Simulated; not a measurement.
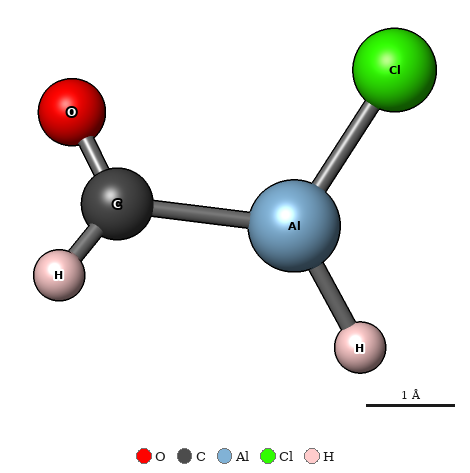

Figure 1. The input geometry (ball-and-stick view, seen on its broad side). Sticks mark near contacts. Bond lengths as drawn: Al–C 2.05 Å, Al–Cl 2.12 Å, Al–H 1.60 Å, C–H 1.13 Å and C–O 1.23 Å.

## CH₂AlClO: phonon calculation

CH₂AlClO, SMILES O=[CH][AlH][Cl], computed with RKS PBE/6-31G*.

It belongs to a series of runs on one base structure; here: vibrations at the highest image of the band.

## Log
```
Engine: dft, aarch64-unknown-linux-gnu
Functional definition: PBE
  parameter kappa = 0.804
  parameter beta = 0.06672455060314922
  exchange = pbe_x(kappa = kappa, mu = beta*pi^2/3)
  correlation = pbe_c(beta = beta)
817 factors; their error is unknown
mean field evaluation 1: about -22219.3334 eV, gradient 4.3e1 eV
mean field evaluation 2: about -22159.9895 eV, gradient 1.4e2 eV
mean field evaluation 4: about -22223.1891 eV, gradient 1.2e1 eV
mean field evaluation 8: about -22223.5665 eV, gradient 7.0e-2 eV
mean field evaluation 16: about -22223.5312 eV, gradient 5.6e-5 eV
mean field -22223.53119814 eV, -816.6997078811 hartree, gradient 5.6e-5 eV, S^2 0.000000; 0 other end points of the search recorded, 0 dependent functions left out
the calculation of the forces begins
reference -22223.53123618 eV, -816.6997092792 hartree; 23, 23 occupied and 49, 49 virtual orbitals, 817 factors
these checks for a lower state are left out or cut short: stability, starts, cluster_reference, orbital_swaps, neighbouring_geometries, increment
817 factors; their error is unknown
mean field -22223.53118481 eV, -816.6997073913 hartree, gradient 6.1e-7 eV, S^2 0.000000; 0 other end points of the search recorded, 0 dependent functions left out
[... from here on the field's lines of each further geometry are left out, up to the last ...]
the calculation of the forces begins
reference -22223.53122967 eV, -816.6997090397 hartree; 23, 23 occupied and 49, 49 virtual orbitals, 817 factors
these checks for a lower state are left out or cut short: stability, starts, cluster_reference, orbital_swaps, neighbouring_geometries, increment
817 factors; their error is unknown
mean field -22223.53120047 eV, -816.6997079669 hartree, gradient 7.2e-7 eV, S^2 0.000000; 0 other end points of the search recorded, 0 dependent functions left out
the calculation of the forces begins
reference -22223.53123851 eV, -816.6997093649 hartree; 23, 23 occupied and 49, 49 virtual orbitals, 817 factors
WARN: phonons: modes at or below zero, which the zero-point energy, F, S and C_V leave out: 1, the lowest at -52.58 cm⁻¹. A minimum has none, and a first-order saddle one
Total energy: -22223.53123618 eV, -816.6997092792 hartree
Atom 0 at     1.041498    -1.334784    -1.019467 Å, force     0.001022    -0.000512    -0.003135 eV/Å
Atom 1 at     1.035627    -0.287103    -0.380983 Å, force    -0.001477     0.005214     0.001370 eV/Å
Atom 2 at    -0.741564     0.423132     0.349263 Å, force     0.001272    -0.002273     0.000321 eV/Å
Atom 3 at    -2.218148    -1.041559     0.743050 Å, force     0.000435     0.000914     0.001514 eV/Å
Atom 4 at     2.008164     0.278318    -0.252054 Å, force    -0.000451    -0.003459     0.001697 eV/Å
Atom 5 at    -1.125587     1.961996     0.560201 Å, force    -0.000801     0.000115    -0.001767 eV/Å
Dipole moment:     0.238113     0.483307     0.123984 e Å
Vibrations: -52.58 85.98 271.31 380.66 467.35 528.25 673.87 783.85 1359.33 1682.77 1886.14 2692.90 cm⁻¹, zero-point energy 0.670284 eV
```

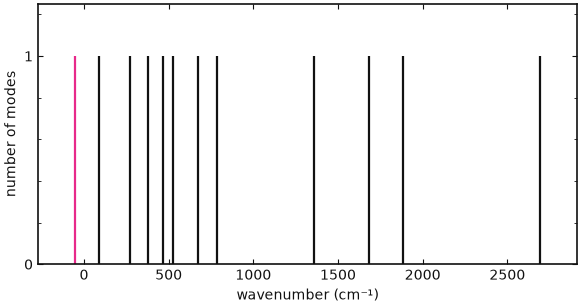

Figure 2. Harmonic vibrational wavenumbers from the force constants; neighbouring modes closer than 12 cm⁻¹ are counted in one stick, and imaginary ones are drawn at negative wavenumbers. 12 modes from 53i to 2693 cm⁻¹, 1 imaginary beyond 8i (53i cm⁻¹): not a clean minimum; so soft a mode can be a shallow saddle, an incomplete relaxation or noise of the force constants.

This output came from the following input.

## Input
```yaml
crystal:
  periodic: [false, false, false]
  atoms:
    - { symbol: O, position_ang: [1.041498, -1.334784, -1.019467] }
    - { symbol: C, position_ang: [1.035627, -0.287103, -0.380983] }
    - { symbol: Al, position_ang: [-0.741564, 0.423132, 0.349263] }
    - { symbol: Cl, position_ang: [-2.218148, -1.041559, 0.74305] }
    - { symbol: H, position_ang: [2.008164, 0.278318, -0.252054] }
    - { symbol: H, position_ang: [-1.125587, 1.961996, 0.560201] }
basis:
  gaussian: { orbitals: "6-31G*" }
hamiltonian:
  xc: pbe
phonons: {}
```

Launched with:
```bash
dft run input.yaml --threads 1 --pin off --max-ram 2048MiB --backend cpu --events-out ev --progress --plain --runs-dir out
```

## Results in brief

- outcome: converged
- total energy: −22223.5312 eV
- mean-field energy: −22223.5312 eV
- largest force (length of the vector): 0.006 eV/Å
- hardware: 1 thread of an Arm (aarch64) CPU, shared host
- wall time: 40 s
- peak memory: 0.24 GiB
